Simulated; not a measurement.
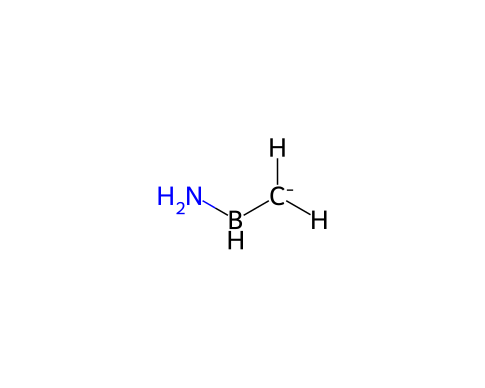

The picture comes from a calculation with the program.

A structural formula. The species has charge −1 and is a spin singlet.

**Write the SMILES.**

[CH2-]BN

**Give the formula, hydrogens included.**

CH5BN, charge -1.

**An optimisation with PBE0-D4/def2-TZVPD gave a structure of which point group?**

C1.

Cost: the PBE0-D4/def2-TZVPD relaxation behind this (8 atoms in its input) took 23 s (wall time) on 2 threads of Arm Neoverse V1. The host was shared, and the program was a development build.
